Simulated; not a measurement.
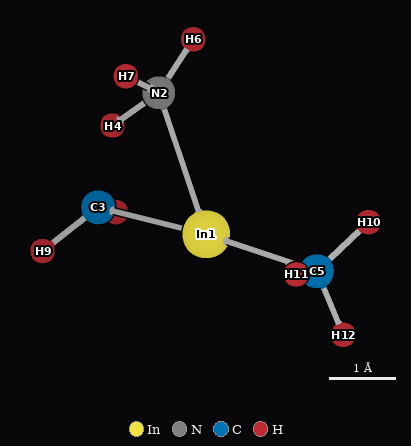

Figure 1. The input geometry (ball-and-stick view, seen at a tilt; atoms are numbered from 1 in the order of the input). Sticks mark near contacts. Bond lengths as drawn: C–H 1.09 to 1.10 Å, C–In 2.15 to 2.17 Å, H–N 1.01 to 1.26 Å and In–N 2.32 Å.

## C2H8InN: molecular dynamics (part 1 of 3)

System: C2H8InN.
Method: RHF/def2-SVP.

It belongs to a series of runs on one base structure; here: dynamics from the highest image of the converged band. Figures and captions count atoms from 1; the log counts them from 0 in places.

**Log**
```
Engine: dft, x86_64-unknown-linux-gnu
Functional definition: HF
  exchange = exact_x
  correlation = 0
1297 factors; integrals over basis functions are off by at most 4.5e-4 eV
mean field evaluation 1: about -8807.0867 eV, gradient 4.1e1 eV
mean field evaluation 2: about -8807.1784 eV, gradient 4.1e1 eV
mean field evaluation 4: about -8811.6046 eV, gradient 3.2e0 eV
mean field evaluation 8: about -8811.6638 eV, gradient 8.6e-4 eV
mean field -8811.66381901 eV, -323.8226725885 hartree, gradient 1.3e-5 eV, S^2 0.000000; 0 other end points of the search recorded, 0 dependent functions left out
the calculation of the forces begins
reference -8811.66381901 eV, -323.8226725885 hartree; 24, 24 occupied and 84, 84 virtual orbitals, 1297 factors
md step     0: t =     0.00 fs  T =   300.0 K  F+E_penalty+E_count = -8811.66381901 eV  E_kin = 0.387780 eV  conserved = -8811.27603902 eV  (36 SCF iters)
these checks for a lower state are left out or cut short: starts, cluster_reference, orbital_swaps, neighbouring_geometries, increment
1297 factors; integrals over basis functions are off by at most 4.6e-4 eV
mean field evaluation 16: about -8811.6575 eV, gradient 2.3e-3 eV
mean field -8811.65749760 eV, -323.8224402807 hartree, gradient 2.0e-5 eV, S^2 0.000000; 0 other end points of the search recorded, 0 dependent functions left out
the calculation of the forces begins
reference -8811.65749760 eV, -323.8224402807 hartree; 24, 24 occupied and 84, 84 virtual orbitals, 1297 factors
md step     1: t =     0.50 fs  T =   295.2 K  F+E_penalty+E_count = -8811.65749760 eV  E_kin = 0.381550 eV  conserved = -8811.27594711 eV  (36 SCF iters)
[... from here on the SCF iterations and repeated set-up lines of each step are left out, up to the last step ...]
md step     2: t =     1.00 fs  T =   281.9 K  F+E_penalty+E_count = -8811.63997479 eV  E_kin = 0.364331 eV  conserved = -8811.27564377 eV  (36 SCF iters)
md step     3: t =     1.50 fs  T =   263.7 K  F+E_penalty+E_count = -8811.61609314 eV  E_kin = 0.340860 eV  conserved = -8811.27523295 eV  (36 SCF iters)
md step     4: t =     2.00 fs  T =   245.6 K  F+E_penalty+E_count = -8811.59235697 eV  E_kin = 0.317503 eV  conserved = -8811.27485434 eV  (36 SCF iters)
md step     5: t =     2.50 fs  T =   232.2 K  F+E_penalty+E_count = -8811.57475819 eV  E_kin = 0.300132 eV  conserved = -8811.27462586 eV  (29 SCF iters)
md step     6: t =     3.00 fs  T =   226.2 K  F+E_penalty+E_count = -8811.56695229 eV  E_kin = 0.292361 eV  conserved = -8811.27459082 eV  (36 SCF iters)
md step     7: t =     3.50 fs  T =   228.1 K  F+E_penalty+E_count = -8811.56959134 eV  E_kin = 0.294894 eV  conserved = -8811.27469759 eV  (36 SCF iters)
md step     8: t =     4.00 fs  T =   237.0 K  F+E_penalty+E_count = -8811.58112438 eV  E_kin = 0.306301 eV  conserved = -8811.27482353 eV  (35 SCF iters)
md step     9: t =     4.50 fs  T =   251.3 K  F+E_penalty+E_count = -8811.59970406 eV  E_kin = 0.324874 eV  conserved = -8811.27483043 eV  (36 SCF iters)
md step    10: t =     5.00 fs  T =   271.3 K  F+E_penalty+E_count = -8811.62535624 eV  E_kin = 0.350730 eV  conserved = -8811.27462577 eV  (36 SCF iters)
md step    11: t =     5.50 fs  T =   299.6 K  F+E_penalty+E_count = -8811.66146592 eV  E_kin = 0.387253 eV  conserved = -8811.27421242 eV  (36 SCF iters)
md step    12: t =     6.00 fs  T =   341.2 K  F+E_penalty+E_count = -8811.71480800 eV  E_kin = 0.441084 eV  conserved = -8811.27372381 eV  (35 SCF iters)
md step    13: t =     6.50 fs  T =   402.4 K  F+E_penalty+E_count = -8811.79360702 eV  E_kin = 0.520163 eV  conserved = -8811.27344414 eV  (35 SCF iters)
md step    14: t =     7.00 fs  T =   487.1 K  F+E_penalty+E_count = -8811.90338195 eV  E_kin = 0.629579 eV  conserved = -8811.27380342 eV  (35 SCF iters)
md step    15: t =     7.50 fs  T =   592.2 K  F+E_penalty+E_count = -8812.04077682 eV  E_kin = 0.765479 eV  conserved = -8811.27529734 eV  (34 SCF iters)
md step    16: t =     8.00 fs  T =   702.9 K  F+E_penalty+E_count = -8812.18677053 eV  E_kin = 0.908562 eV  conserved = -8811.27820864 eV  (35 SCF iters)
md step    17: t =     8.50 fs  T =   790.4 K  F+E_penalty+E_count = -8812.30362602 eV  E_kin = 1.021648 eV  conserved = -8811.28197807 eV  (33 SCF iters)
md step    18: t =     9.00 fs  T =   820.3 K  F+E_penalty+E_count = -8812.34474492 eV  E_kin = 1.060332 eV  conserved = -8811.28441251 eV  (34 SCF iters)
md step    19: t =     9.50 fs  T =   777.6 K  F+E_penalty+E_count = -8812.28725873 eV  E_kin = 1.005084 eV  conserved = -8811.28217425 eV  (34 SCF iters)
md step    20: t =    10.00 fs  T =   697.2 K  F+E_penalty+E_count = -8812.17607840 eV  E_kin = 0.901211 eV  conserved = -8811.27486750 eV  (35 SCF iters)
md step    21: t =    10.50 fs  T =   659.0 K  F+E_penalty+E_count = -8812.12107561 eV  E_kin = 0.851769 eV  conserved = -8811.26930699 eV  (34 SCF iters)
md step    22: t =    11.00 fs  T =   717.9 K  F+E_penalty+E_count = -8812.20042939 eV  E_kin = 0.927955 eV  conserved = -8811.27247391 eV  (34 SCF iters)
md step    23: t =    11.50 fs  T =   842.8 K  F+E_penalty+E_count = -8812.36979163 eV  E_kin = 1.089367 eV  conserved = -8811.28042494 eV  (36 SCF iters)
md step    24: t =    12.00 fs  T =   950.4 K  F+E_penalty+E_count = -8812.51339665 eV  E_kin = 1.228451 eV  conserved = -8811.28494593 eV  (34 SCF iters)
md step    25: t =    12.50 fs  T =   984.2 K  F+E_penalty+E_count = -8812.55644114 eV  E_kin = 1.272182 eV  conserved = -8811.28425902 eV  (34 SCF iters)
md step    26: t =    13.00 fs  T =   941.4 K  F+E_penalty+E_count = -8812.49809247 eV  E_kin = 1.216908 eV  conserved = -8811.28118401 eV  (35 SCF iters)
md step    27: t =    13.50 fs  T =   850.0 K  F+E_penalty+E_count = -8812.37687129 eV  E_kin = 1.098710 eV  conserved = -8811.27816145 eV  (34 SCF iters)
md step    28: t =    14.00 fs  T =   742.0 K  F+E_penalty+E_count = -8812.23504329 eV  E_kin = 0.959049 eV  conserved = -8811.27599403 eV  (34 SCF iters)
md step    29: t =    14.50 fs  T =   642.2 K  F+E_penalty+E_count = -8812.10469567 eV  E_kin = 0.830112 eV  conserved = -8811.27458385 eV  (34 SCF iters)
md step    30: t =    15.00 fs  T =   567.8 K  F+E_penalty+E_count = -8812.00756047 eV  E_kin = 0.733900 eV  conserved = -8811.27366045 eV  (34 SCF iters)
md step    31: t =    15.50 fs  T =   530.1 K  F+E_penalty+E_count = -8811.95822220 eV  E_kin = 0.685147 eV  conserved = -8811.27307473 eV  (34 SCF iters)
md step    32: t =    16.00 fs  T =   536.3 K  F+E_penalty+E_count = -8811.96600370 eV  E_kin = 0.693183 eV  conserved = -8811.27282069 eV  (27 SCF iters)
md step    33: t =    16.50 fs  T =   589.5 K  F+E_penalty+E_count = -8812.03490148 eV  E_kin = 0.761923 eV  conserved = -8811.27297836 eV  (34 SCF iters)
md step    34: t =    17.00 fs  T =   687.5 K  F+E_penalty+E_count = -8812.16231203 eV  E_kin = 0.888632 eV  conserved = -8811.27367981 eV  (35 SCF iters)
md step    35: t =    17.50 fs  T =   821.6 K  F+E_penalty+E_count = -8812.33708382 eV  E_kin = 1.061968 eV  conserved = -8811.27511611 eV  (34 SCF iters)
md step    36: t =    18.00 fs  T =   974.3 K  F+E_penalty+E_count = -8812.53694464 eV  E_kin = 1.259423 eV  conserved = -8811.27752193 eV  (34 SCF iters)
md step    37: t =    18.50 fs  T =  1117.8 K  F+E_penalty+E_count = -8812.72584270 eV  E_kin = 1.444853 eV  conserved = -8811.28098954 eV  (35 SCF iters)
md step    38: t =    19.00 fs  T =  1214.2 K  F+E_penalty+E_count = -8812.85443021 eV  E_kin = 1.569528 eV  conserved = -8811.28490172 eV  (34 SCF iters)
md step    39: t =    19.50 fs  T =  1226.4 K  F+E_penalty+E_count = -8812.87224460 eV  E_kin = 1.585213 eV  conserved = -8811.28703165 eV  (33 SCF iters)
md step    40: t =    20.00 fs  T =  1144.3 K  F+E_penalty+E_count = -8812.76284200 eV  E_kin = 1.479099 eV  conserved = -8811.28374295 eV  (34 SCF iters)
md step    41: t =    20.50 fs  T =  1020.1 K  F+E_penalty+E_count = -8812.59290000 eV  E_kin = 1.318536 eV  conserved = -8811.27436436 eV  (36 SCF iters)
md step    42: t =    21.00 fs  T =   961.5 K  F+E_penalty+E_count = -8812.50970231 eV  E_kin = 1.242789 eV  conserved = -8811.26691329 eV  (34 SCF iters)
md step    43: t =    21.50 fs  T =  1045.4 K  F+E_penalty+E_count = -8812.62176974 eV  E_kin = 1.351244 eV  conserved = -8811.27052593 eV  (35 SCF iters)
md step    44: t =    22.00 fs  T =  1234.5 K  F+E_penalty+E_count = -8812.87644744 eV  E_kin = 1.595666 eV  conserved = -8811.28078177 eV  (34 SCF iters)
md step    45: t =    22.50 fs  T =  1416.9 K  F+E_penalty+E_count = -8813.11857914 eV  E_kin = 1.831505 eV  conserved = -8811.28707415 eV  (33 SCF iters)
md step    46: t =    23.00 fs  T =  1510.6 K  F+E_penalty+E_count = -8813.23924640 eV  E_kin = 1.952550 eV  conserved = -8811.28669653 eV  (33 SCF iters)
md step    47: t =    23.50 fs  T =  1503.4 K  F+E_penalty+E_count = -8813.22628529 eV  E_kin = 1.943293 eV  conserved = -8811.28299186 eV  (33 SCF iters)
md step    48: t =    24.00 fs  T =  1427.1 K  F+E_penalty+E_count = -8813.12378904 eV  E_kin = 1.844672 eV  conserved = -8811.27911676 eV  (33 SCF iters)
md step    49: t =    24.50 fs  T =  1322.1 K  F+E_penalty+E_count = -8812.98526046 eV  E_kin = 1.708943 eV  conserved = -8811.27631726 eV  (33 SCF iters)
md step    50: t =    25.00 fs  T =  1220.3 K  F+E_penalty+E_count = -8812.85196758 eV  E_kin = 1.577318 eV  conserved = -8811.27464908 eV  (33 SCF iters)
md step    51: t =    25.50 fs  T =  1141.8 K  F+E_penalty+E_count = -8812.74968784 eV  E_kin = 1.475912 eV  conserved = -8811.27377593 eV  (34 SCF iters)
md step    52: t =    26.00 fs  T =  1097.9 K  F+E_penalty+E_count = -8812.69248984 eV  E_kin = 1.419124 eV  conserved = -8811.27336568 eV  (34 SCF iters)
md step    53: t =    26.50 fs  T =  1093.9 K  F+E_penalty+E_count = -8812.68721311 eV  E_kin = 1.413986 eV  conserved = -8811.27322704 eV  (34 SCF iters)
md step    54: t =    27.00 fs  T =  1131.7 K  F+E_penalty+E_count = -8812.73619002 eV  E_kin = 1.462853 eV  conserved = -8811.27333737 eV  (35 SCF iters)
md step    55: t =    27.50 fs  T =  1209.8 K  F+E_penalty+E_count = -8812.83757764 eV  E_kin = 1.563746 eV  conserved = -8811.27383193 eV  (34 SCF iters)
md step    56: t =    28.00 fs  T =  1321.7 K  F+E_penalty+E_count = -8812.98341559 eV  E_kin = 1.708443 eV  conserved = -8811.27497222 eV  (35 SCF iters)
md step    57: t =    28.50 fs  T =  1453.6 K  F+E_penalty+E_count = -8813.15598989 eV  E_kin = 1.878926 eV  conserved = -8811.27706435 eV  (34 SCF iters)
md step    58: t =    29.00 fs  T =  1581.1 K  F+E_penalty+E_count = -8813.32398905 eV  E_kin = 2.043758 eV  conserved = -8811.28023141 eV  (33 SCF iters)
md step    59: t =    29.50 fs  T =  1669.8 K  F+E_penalty+E_count = -8813.44225625 eV  E_kin = 2.158377 eV  conserved = -8811.28387937 eV  (33 SCF iters)
md step    60: t =    30.00 fs  T =  1684.3 K  F+E_penalty+E_count = -8813.46310991 eV  E_kin = 2.177163 eV  conserved = -8811.28594667 eV  (32 SCF iters)
md step    61: t =    30.50 fs  T =  1613.2 K  F+E_penalty+E_count = -8813.36843342 eV  E_kin = 2.085214 eV  conserved = -8811.28321939 eV  (33 SCF iters)
md step    62: t =    31.00 fs  T =  1499.1 K  F+E_penalty+E_count = -8813.21292294 eV  E_kin = 1.937739 eV  conserved = -8811.27518416 eV  (34 SCF iters)
md step    63: t =    31.50 fs  T =  1433.5 K  F+E_penalty+E_count = -8813.12158181 eV  E_kin = 1.852898 eV  conserved = -8811.26868396 eV  (35 SCF iters)
md step    64: t =    32.00 fs  T =  1483.4 K  F+E_penalty+E_count = -8813.18884514 eV  E_kin = 1.917428 eV  conserved = -8811.27141736 eV  (33 SCF iters)
md step    65: t =    32.50 fs  T =  1621.6 K  F+E_penalty+E_count = -8813.37581079 eV  E_kin = 2.096023 eV  conserved = -8811.27978741 eV  (37 SCF iters)
md step    66: t =    33.00 fs  T =  1758.3 K  F+E_penalty+E_count = -8813.55763126 eV  E_kin = 2.272745 eV  conserved = -8811.28488670 eV  (36 SCF iters)
md step    67: t =    33.50 fs  T =  1827.8 K  F+E_penalty+E_count = -8813.64701918 eV  E_kin = 2.362558 eV  conserved = -8811.28446135 eV  (36 SCF iters)
md step    68: t =    34.00 fs  T =  1821.1 K  F+E_penalty+E_count = -8813.63547148 eV  E_kin = 2.353944 eV  conserved = -8811.28152732 eV  (37 SCF iters)
md step    69: t =    34.50 fs  T =  1762.3 K  F+E_penalty+E_count = -8813.55673476 eV  E_kin = 2.277962 eV  conserved = -8811.27877229 eV  (37 SCF iters)
md step    70: t =    35.00 fs  T =  1679.2 K  F+E_penalty+E_count = -8813.44750013 eV  E_kin = 2.170522 eV  conserved = -8811.27697840 eV  (34 SCF iters)
md step    71: t =    35.50 fs  T =  1591.7 K  F+E_penalty+E_count = -8813.33331918 eV  E_kin = 2.057430 eV  conserved = -8811.27588942 eV  (35 SCF iters)
md step    72: t =    36.00 fs  T =  1512.8 K  F+E_penalty+E_count = -8813.23049668 eV  E_kin = 1.955385 eV  conserved = -8811.27511145 eV  (35 SCF iters)
md step    73: t =    36.50 fs  T =  1451.9 K  F+E_penalty+E_count = -8813.15111598 eV  E_kin = 1.876667 eV  conserved = -8811.27444909 eV  (34 SCF iters)
md step    74: t =    37.00 fs  T =  1417.1 K  F+E_penalty+E_count = -8813.10565369 eV  E_kin = 1.831750 eV  conserved = -8811.27390381 eV  (35 SCF iters)
md step    75: t =    37.50 fs  T =  1415.1 K  F+E_penalty+E_count = -8813.10278445 eV  E_kin = 1.829195 eV  conserved = -8811.27358926 eV  (35 SCF iters)
md step    76: t =    38.00 fs  T =  1449.7 K  F+E_penalty+E_count = -8813.14749781 eV  E_kin = 1.873826 eV  conserved = -8811.27367196 eV  (35 SCF iters)
md step    77: t =    38.50 fs  T =  1519.5 K  F+E_penalty+E_count = -8813.23845504 eV  E_kin = 1.964108 eV  conserved = -8811.27434725 eV  (33 SCF iters)
md step    78: t =    39.00 fs  T =  1616.3 K  F+E_penalty+E_count = -8813.36507857 eV  E_kin = 2.089264 eV  conserved = -8811.27581456 eV  (33 SCF iters)
md step    79: t =    39.50 fs  T =  1722.6 K  F+E_penalty+E_count = -8813.50487916 eV  E_kin = 2.226673 eV  conserved = -8811.27820621 eV  (33 SCF iters)
md step    80: t =    40.00 fs  T =  1811.1 K  F+E_penalty+E_count = -8813.62235829 eV  E_kin = 2.340997 eV  conserved = -8811.28136148 eV  (33 SCF iters)
md step    81: t =    40.50 fs  T =  1848.0 K  F+E_penalty+E_count = -8813.67304844 eV  E_kin = 2.388680 eV  conserved = -8811.28436891 eV  (34 SCF iters)
md step    82: t =    41.00 fs  T =  1805.7 K  F+E_penalty+E_count = -8813.61915527 eV  E_kin = 2.334015 eV  conserved = -8811.28514037 eV  (33 SCF iters)
md step    83: t =    41.50 fs  T =  1686.3 K  F+E_penalty+E_count = -8813.46094520 eV  E_kin = 2.179650 eV  conserved = -8811.28129488 eV  (33 SCF iters)
md step    84: t =    42.00 fs  T =  1542.2 K  F+E_penalty+E_count = -8813.26721204 eV  E_kin = 1.993507 eV  conserved = -8811.27370472 eV  (35 SCF iters)
md step    85: t =    42.50 fs  T =  1459.3 K  F+E_penalty+E_count = -8813.15500881 eV  E_kin = 1.886231 eV  conserved = -8811.26877733 eV  (34 SCF iters)
md step    86: t =    43.00 fs  T =  1489.3 K  F+E_penalty+E_count = -8813.19678351 eV  E_kin = 1.925124 eV  conserved = -8811.27165997 eV  (34 SCF iters)
md step    87: t =    43.50 fs  T =  1603.0 K  F+E_penalty+E_count = -8813.35062147 eV  E_kin = 2.071999 eV  conserved = -8811.27862277 eV  (33 SCF iters)
md step    88: t =    44.00 fs  T =  1722.9 K  F+E_penalty+E_count = -8813.51002921 eV  E_kin = 2.226974 eV  conserved = -8811.28305535 eV  (33 SCF iters)
md step    89: t =    44.50 fs  T =  1790.8 K  F+E_penalty+E_count = -8813.59804912 eV  E_kin = 2.314728 eV  conserved = -8811.28332149 eV  (34 SCF iters)
md step    90: t =    45.00 fs  T =  1792.4 K  F+E_penalty+E_count = -8813.59821193 eV  E_kin = 2.316827 eV  conserved = -8811.28138507 eV  (33 SCF iters)
md step    91: t =    45.50 fs  T =  1742.2 K  F+E_penalty+E_count = -8813.53110100 eV  E_kin = 2.251982 eV  conserved = -8811.27911906 eV  (33 SCF iters)
md step    92: t =    46.00 fs  T =  1663.0 K  F+E_penalty+E_count = -8813.42685252 eV  E_kin = 2.149598 eV  conserved = -8811.27725460 eV  (34 SCF iters)
md step    93: t =    46.50 fs  T =  1575.6 K  F+E_penalty+E_count = -8813.31247264 eV  E_kin = 2.036626 eV  conserved = -8811.27584668 eV  (34 SCF iters)
md step    94: t =    47.00 fs  T =  1496.7 K  F+E_penalty+E_count = -8813.20947151 eV  E_kin = 1.934690 eV  conserved = -8811.27478120 eV  (33 SCF iters)
md step    95: t =    47.50 fs  T =  1439.5 K  F+E_penalty+E_count = -8813.13469525 eV  E_kin = 1.860711 eV  conserved = -8811.27398398 eV  (34 SCF iters)
md step    96: t =    48.00 fs  T =  1413.8 K  F+E_penalty+E_count = -8813.10098747 eV  E_kin = 1.827536 eV  conserved = -8811.27345143 eV  (33 SCF iters)
md step    97: t =    48.50 fs  T =  1426.4 K  F+E_penalty+E_count = -8813.11699773 eV  E_kin = 1.843770 eV  conserved = -8811.27322812 eV  (33 SCF iters)
```

Run time: the run behind this (12 atoms in its input) took 2.4 min of wall time on 2 threads of AMD EPYC 9R45 (Zen 5), with a peak memory of 0.27 GiB. Launch command: `dft run input.yaml --threads 2 --pin off --max-ram 3072MiB --backend cpu --events-out ev --progress --plain --runs-dir out`. The host was shared, and the program was a development build.
